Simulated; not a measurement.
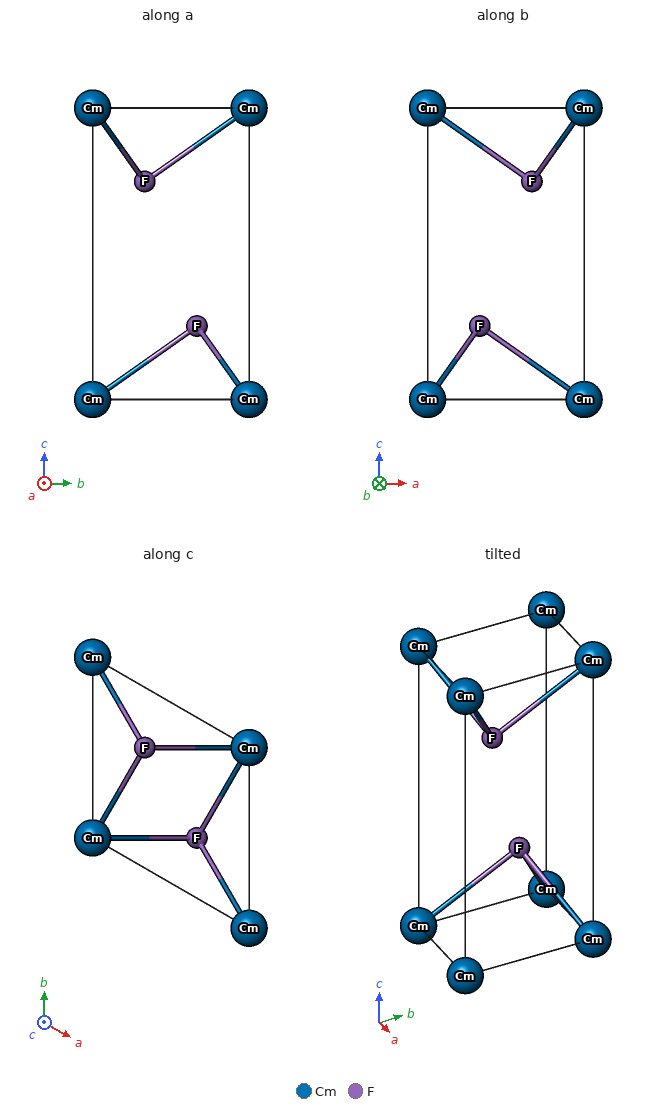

Ball-and-stick drawing of the structure, looking along the a axis, along the b axis, along the c axis and slightly off an axis. The parallelepiped is the conventional unit cell.

Lattice parameters: a = 3.5366 Å, b = 3.5366 Å, c = 5.7053 Å, α = 90.000°, β = 90.000°, γ = 120.000°.

**Put the structure into a CIF with its space group and independent sites, with free fractional coordinates to two decimals.**

```cif
data_structure
_symmetry_space_group_name_H-M 'P -3 m 1'
_symmetry_Int_Tables_number 164
_cell_length_a 3.5366
_cell_length_b 3.5366
_cell_length_c 5.7053
_cell_angle_alpha 90.000
_cell_angle_beta 90.000
_cell_angle_gamma 120.000
_cell_volume 61.80
loop_
_atom_site_label
_atom_site_type_symbol
_atom_site_symmetry_multiplicity
_atom_site_Wyckoff_symbol
_atom_site_fract_x
_atom_site_fract_y
_atom_site_fract_z
_atom_site_occupancy
Cm1 Cm 1 a 0.00 0.00 0.00 1
F1 F 2 d 0.3333 0.6667 0.25 1
```

The structure comes from a structure type filled with these elements by a generator (whether the compound takes this form wasn't checked). Earlier steps of the study may have refined or changed the cell and positions. It went into a calculation with the program.

The PBE+U single point behind this (3 atoms in its input) took 2.2 s of wall time on 2 threads of Arm Neoverse V2, with a peak memory of 0.38 GiB. The command was `dft run input.yaml --threads 2 --pin off --max-ram 3072MiB --backend cpu --events-out ev --progress --plain --runs-dir out`. The host was shared, and the program was a development build.
